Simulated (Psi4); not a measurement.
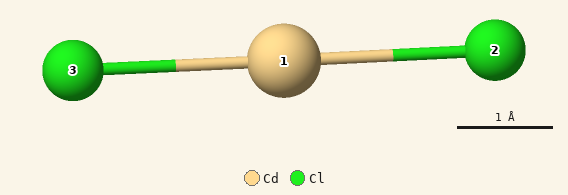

**Figure 1.** The input geometry (ball-and-stick view, seen at a tilt; atoms are numbered from 1 in the order of the input). Sticks mark near contacts. Bond lengths as drawn: Cd–Cl 2.23 Å.

Property calculation of CdCl2

- system: CdCl2, SMILES [Cl][Cd][Cl]
- method: B3LYP/def2-QZVPP, RKS, core potentials def2 (Psi4 1.11)

The geometry comes from this level: GFN1-xTB.

### The input (cdcl2.py)
```python
import psi4

psi4.set_memory('1600 MB')
psi4.set_num_threads(1)
psi4.set_output_file('cdcl2.out', False)

mol = psi4.geometry("""
0 1
Cd    -0.002660    -0.001530    -0.000320
Cl    -0.014800    -0.019460     2.233650
Cl     0.017460     0.020990    -2.233330
units angstrom
symmetry c1
""")

psi4.set_options(dict(basis='def2-QZVPP', reference='rks', puream=True, scf_type='df', dft_radial_points=99, dft_spherical_points=590))

e, wfn = psi4.energy("B3LYP", return_wfn=True)
psi4.oeprop(wfn, "DIPOLE", "QUADRUPOLE", "MULLIKEN_CHARGES", "LOWDIN_CHARGES", title="B3LYP")
print(f'total energy {e:.8f} hartree = {e * 27.211386:.5f} eV')
for k, v in sorted(psi4.core.scalar_variables().items()):
    print(f'{k:45s} {v:18.10f}')
```

Machine: 1 thread of Intel Xeon (Sapphire Rapids), 64 GiB of memory available, shared host.

Launched with:
```bash
python cdcl2.py
```

### What the program printed
```
Psi4 1.11 release

   => Loading Basis Set <=

    Name: DEF2-QZVPP
    Role: ORBITAL
    Keyword: BASIS

    !!!  WARNING: ECP capability is in beta. Please check occupations closely.  !!!

         ---------------------------------------------------------
                                   SCF
                              RKS Reference
                        1 Threads,   1525 MiB Core
         ---------------------------------------------------------

  ==> Geometry <==

    Molecular point group: c1
    Full point group: Cs

    Geometry (in Angstrom), charge = 0, multiplicity = 1:

       Center              X                  Y                   Z               Mass
    ------------   -----------------  -----------------  -----------------  -----------------
         CD           0.001751075255    -0.000182605556     0.000000000000   113.903365090000
         CL           0.021218443397     2.233807512367    -0.000000000000    34.968852682000
         CL          -0.026922186837    -2.233212714834    -0.000000000000    34.968852682000

  Running in c1 symmetry.

  Rotational constants: A =  18322.89116  B =      0.04831  C =      0.04831 [cm^-1]
  Rotational constants: A = 549306457.89017  B =   1448.37002  C =   1448.36620 [MHz]
  Nuclear repulsion =  195.334026382142781

  Charge       = 0
  Multiplicity = 1
  Electrons    = 54
  Nalpha       = 27
  Nbeta        = 27

  ==> Algorithm <==

  SCF Algorithm Type is DF.
  DIIS enabled.
  MOM disabled.
  Fractional occupation disabled.
  Guess Type is SAD.
  Energy threshold   = 1.00e-06
  Density threshold  = 1.00e-06
  Integral threshold = 1.00e-12

  ==> Primary Basis <==

  Basis Set: DEF2-QZVPP
    Blend: DEF2-QZVPP
    Number of shells: 66
    Number of basis functions: 228
    Number of Cartesian functions: 288
    Spherical Harmonics?: true
    Max angular momentum: 4

  Core potential: DEF2-QZVPP
    Number of shells: 4
    Number of ECP primitives: 14
    Number of ECP core electrons: 28
    Max angular momentum: 3

  ==> DFT Potential <==

   => LibXC <=

    Version 7.1.2

   => Composite Functional: B3LYP <=

    B3LYP Hyb-GGA Exchange-Correlation Functional

    Deriv               =              1
    GGA                 =           TRUE
    Meta                =          FALSE

    Exchange Hybrid     =           TRUE
    MP2 Hybrid          =          FALSE

   => Exchange Functionals <=

    0.0800   Slater exchange
    0.7200         Becke 88

   => Exact (HF) Exchange <=

    0.2000               HF

   => Correlation Functionals <=

    0.1900   Vosko, Wilk & Nusair (VWN5_RPA)
    0.8100   Lee, Yang & Parr

   => LibXC Density Thresholds  <==

    XC_HYB_GGA_XC_B3LYP:  1.00E-15

   => Molecular Quadrature <=

    Radial Scheme          =       TREUTLER
    Pruning Scheme         =           NONE
    Nuclear Scheme         =       TREUTLER

    Blocking Scheme        =         OCTREE
    BS radius alpha        =              1
    Pruning alpha          =              1
    Radial Points          =             99
    Spherical Points       =            590
    Total Points           =         167214
    Total Blocks           =           1411
    Max Points             =            256
    Max Functions          =            208
    Weights Tolerance      =       1.00E-15

   => Loading Basis Set <=

    Name: (DEF2-QZVPP AUX)
    Role: JKFIT
    Keyword: DF_BASIS_SCF

  ==> Integral Setup <==

  DFHelper Memory: AOs need 0.198 GiB; user supplied 0.432 GiB.
  SCF_SUBTYPE=INCORE selected. In-core MEM_DF algorithm will be used.
  Using in-core AOs.

  ==> MemDFJK: Density-Fitted J/K Matrices <==

    J tasked:                   Yes
    K tasked:                   Yes
    wK tasked:                   No
    Memory [MiB]:               442
    Algorithm:                 Core
    Schwarz Cutoff:           1E-12
    Mask sparsity (%):       8.6681
    Fitting Condition:        1E-10

   => Auxiliary Basis Set <=

  Basis Set: (DEF2-QZVPP AUX)
    Blend: DEF2-UNIVERSAL-JKFIT
    Number of shells: 125
    Number of basis functions: 511
    Number of Cartesian functions: 694
    Spherical Harmonics?: true
    Max angular momentum: 6

  Cached 100.0% of DFT collocation blocks in 0.686 [GiB].

  Minimum eigenvalue in the overlap matrix is 7.0729475199E-04.
  Reciprocal condition number of the overlap matrix is 1.3511465001E-04.
    Using symmetric orthogonalization.

  ==> Pre-Iterations <==

  SCF Guess: Superposition of Atomic Densities via on-the-fly atomic UHF (no occupation information).

   -------------------------
    Irrep   Nso     Nmo
   -------------------------
     A        228     228
   -------------------------
    Total     228     228
   -------------------------

  ==> Iterations <==

                           Total Energy        Delta E     RMS |[F,P]|

   @DF-RKS iter SAD: -1087.88133012110552   -1.08788e+03   0.00000e+00
   @DF-RKS iter   1: -1088.29684496732511   -4.15515e-01   2.48401e-03 ADIIS/DIIS
   @DF-RKS iter   2: -1088.26972634929461    2.71186e-02   2.63361e-03 ADIIS/DIIS
   @DF-RKS iter   3: -1088.40835375833080   -1.38627e-01   2.66100e-04 ADIIS/DIIS
   @DF-RKS iter   4: -1088.41016288275682   -1.80912e-03   1.12610e-04 ADIIS/DIIS
   @DF-RKS iter   5: -1088.41037016770929   -2.07285e-04   2.46421e-05 DIIS
   @DF-RKS iter   6: -1088.41037840874174   -8.24103e-06   5.36782e-06 DIIS
   @DF-RKS iter   7: -1088.41037908878639   -6.80045e-07   6.16130e-07 DIIS
  Energy and wave function converged.

  ==> Post-Iterations <==

   Electrons on quadrature grid:
      Ntotal   =   53.9999996448 ; deviation = -3.552e-07

    Orbital Energies [Eh]
    ---------------------

    Doubly Occupied:

       1A   -101.520647     2A   -101.520579     3A     -9.452067
       4A     -9.451991     5A     -7.211736     6A     -7.211661
       7A     -7.206697     8A     -7.206697     9A     -7.206622
      10A     -7.206622    11A     -4.229449    12A     -2.740805
      13A     -2.740805    14A     -2.739771    15A     -0.822071
      16A     -0.803972    17A     -0.587628    18A     -0.587174
      19A     -0.587174    20A     -0.581087    21A     -0.581087
      22A     -0.386444    23A     -0.364875    24A     -0.335922
      25A     -0.335922    26A     -0.318829    27A     -0.318829

    Virtual:

      28A     -0.086960    29A     -0.034659    30A     -0.034657
      31A      0.028921    32A      0.038083    33A      0.080260
      34A      0.080261    35A      0.164318    36A      0.165568
      37A      0.187913    38A      0.187914    39A      0.228508
      40A      0.235216    41A      0.235216    42A      0.241649
      43A      0.241650    44A      0.266462    45A      0.266467
      46A      0.290103    47A      0.290103    48A      0.298682
      49A      0.336153    50A      0.384216    51A      0.384226
      52A      0.388896    53A      0.388896    54A      0.397843
      55A      0.491854    56A      0.491854    57A      0.558309
      58A      0.588597    59A      0.596638    60A      0.596638
      61A      0.631001    62A      0.631005    63A      0.674673
      64A      0.674673    65A      0.743892    66A      0.803739
      67A      0.870368    68A      0.870378    69A      0.995149
      70A      1.081886    71A      1.081890    72A      1.137768
      73A      1.137769    74A      1.151711    75A      1.151711
      76A      1.153163    77A      1.153163    78A      1.156119
      79A      1.156119    80A      1.168704    81A      1.220122
      82A      1.220123    83A      1.273989    84A      1.313372
      85A      1.313372    86A      1.318525    87A      1.318525
      88A      1.319630    89A      1.319630    90A      1.326992
      91A      1.328741    92A      1.368189    93A      1.368189
      94A      1.415767    95A      1.415767    96A      1.425171
      97A      1.425171    98A      1.427190    99A      1.427199
     100A      1.516682   101A      1.516682   102A      1.542013
     103A      1.542022   104A      1.542363   105A      1.626646
     106A      1.755589   107A      1.755598   108A      1.940331
     109A      1.940368   110A      2.032442   111A      2.228085
     112A      2.258940   113A      2.311262   114A      3.169223
     115A      3.175428   116A      3.175469   117A      3.194700
     118A      3.194702   119A      3.204997   120A      3.204999
     121A      3.251076   122A      3.266256   123A      3.298956
     124A      3.298958   125A      3.364455   126A      3.364456
     127A      3.367863   128A      3.367863   129A      3.404009
     130A      3.404010   131A      3.470363   132A      3.470368
     133A      3.481176   134A      3.494814   135A      3.494814
     136A      3.548807   137A      3.572702   138A      3.572702
     139A      3.583451   140A      3.583451   141A      3.591093
     142A      3.591096   143A      3.591188   144A      3.591191
     145A      3.647634   146A      3.647634   147A      3.802801
     148A      3.802802   149A      3.814168   150A      3.814168
     151A      3.815717   152A      3.815717   153A      3.855563
     154A      3.855565   155A      3.862975   156A      3.862976
     157A      3.882880   158A      3.913321   159A      3.913321
     160A      3.913457   161A      3.913457   162A      3.927936
     163A      3.927943   164A      4.004644   165A      4.004659
     166A      4.011601   167A      4.018620   168A      4.018621
     169A      4.060953   170A      4.060953   171A      4.294284
     172A      4.294292   173A      4.333260   174A      4.356286
     175A      4.432003   176A      4.432013   177A      4.536806
     178A      4.536806   179A      4.666549   180A      4.858756
     181A      4.858763   182A      5.016992   183A      5.017023
     184A      5.117238   185A      5.573158   186A      7.223538
     187A      8.311533   188A      8.431630   189A      9.813992
     190A      9.813992   191A      9.832193   192A      9.832199
     193A      9.978603   194A      9.978612   195A     10.313440
     196A     10.619335   197A     10.619344   198A     10.634217
     199A     10.634227   200A     10.641083   201A     10.706973
     202A     10.706974   203A     10.741364   204A     10.741365
     205A     10.760063   206A     10.760073   207A     10.763021
     208A     10.763021   209A     10.786590   210A     10.786596
     211A     10.931445   212A     10.931480   213A     11.206130
     214A     11.380423   215A     28.529749   216A     28.607997
     217A     37.359207   218A     41.691334   219A     41.691334
     220A     41.702389   221A     41.702390   222A     41.717665
     223A     41.747426   224A     98.037447   225A     98.110143
     226A    114.447201   227A    525.065870   228A    525.188483

    Final Occupation by Irrep:
              A
    DOCC [    27 ]
    NA   [    27 ]
    NB   [    27 ]

  @DF-RKS Final Energy: -1088.41037908878639

   => Energetics <=

    Nuclear Repulsion Energy =            195.3340263821427811
    One-Electron Energy =               -1957.7233879717809941
    Two-Electron Energy =                 732.1401389501544372
    DFT Exchange-Correlation Energy =     -58.1611564493027942
    Empirical Dispersion Energy =           0.0000000000000000
    VV10 Nonlocal Energy =                  0.0000000000000000
    Total Energy =                      -1088.4103790887866126

Computation Completed

Properties will be evaluated at   0.000000,   0.000000,   0.000000 [a0]

Properties computed using the SCF density matrix

 Multipole Moments:

 ------------------------------------------------------------------------------------
     Multipole            Electronic (a.u.)      Nuclear  (a.u.)        Total (a.u.)
 ------------------------------------------------------------------------------------

 L = 1.  Multiply by 2.5417464519 to convert [e a0] to [Debye]
 Dipole X            :          0.1229181           -0.1170537            0.0058645
 Dipole Y            :         -0.0136206            0.0122066           -0.0014140
 Dipole Z            :         -0.0000000           -0.0000000           -0.0000000
 Magnitude           :                                                    0.0060325

 ------------------------------------------------------------------------------------

	total time  =         17 seconds =       0.28 minutes

Properties will be evaluated at   0.000000,   0.000000,   0.000000 [a0]

Properties computed using the B3LYP density matrix

 Multipole Moments:

 ------------------------------------------------------------------------------------
     Multipole            Electronic (a.u.)      Nuclear  (a.u.)        Total (a.u.)
 ------------------------------------------------------------------------------------

 L = 1.  Multiply by 2.5417464519 to convert [e a0] to [Debye]
 Dipole X            :          0.1229181           -0.1170537            0.0058645
 Dipole Y            :         -0.0136206            0.0122066           -0.0014140
 Dipole Z            :         -0.0000000           -0.0000000           -0.0000000
 Magnitude           :                                                    0.0060325

 L = 2.  Multiply by 1.3450342976 to convert [e a0^2] to [Debye ang]
 Quadrupole XX       :        -33.1938528            0.0715526          -33.1223002
 Quadrupole XY       :         -6.6293517            6.5273662           -0.1019854
 Quadrupole XZ       :          0.0000001           -0.0000000            0.0000001
 Quadrupole YY       :       -648.2768826          605.6929345          -42.5839481
 Quadrupole YZ       :          0.0000123           -0.0000000            0.0000123
 Quadrupole ZZ       :        -33.1212153            0.0000000          -33.1212153
 Traceless XX        :        205.0034641         -201.8499431            3.1535210
 Traceless YY        :       -410.0795657          403.7714388           -6.3081269
 Traceless ZZ        :        205.0761016         -201.9214957            3.1546059

 ------------------------------------------------------------------------------------
  Mulliken Charges: (a.u.)
   Center  Symbol    Alpha    Beta     Spin     Total
       1    CD     9.54066  9.54066  0.00000  0.91869
       2    CL     8.72977  8.72977  0.00000 -0.45955
       3    CL     8.72957  8.72957  0.00000 -0.45914

   Total alpha = 27.00000, Total beta = 27.00000, Total charge =  0.00000

  Lowdin Charges: (a.u.)
   Center  Symbol    Alpha    Beta     Spin     Total
       1    CD     9.99873  9.99873  0.00000  0.00254
       2    CL     8.50078  8.50078  0.00000 -0.00156
       3    CL     8.50049  8.50049  0.00000 -0.00098

  Total alpha = 27.00000, Total beta = 27.00000, Total charge =  0.00000
```

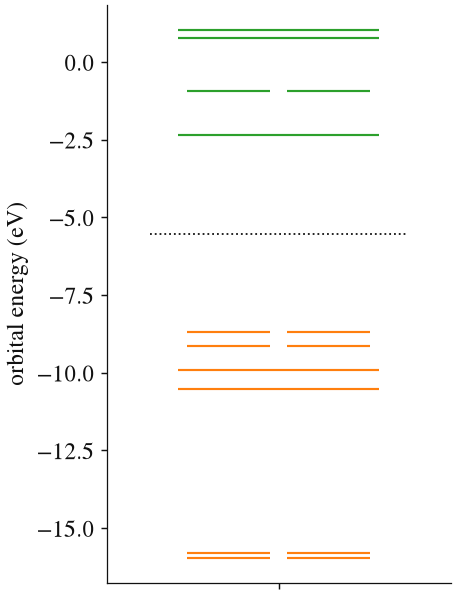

**Figure 2.** Orbital energies near the frontier; the dotted line parts filled from empty levels, and levels within 0.02 eV of each other stand side by side. Highest filled −8.68 eV, lowest empty −2.37 eV, 6.31 eV apart.

### Results in brief

- outcome: converged
- total energy: −1088.410379 hartree
- basis functions: 228
- HOMO: −8.68 eV
- LUMO: −2.37 eV
- dipole moment: 0.02 D
- wall time: 20 s
- peak memory: 1.1 GiB
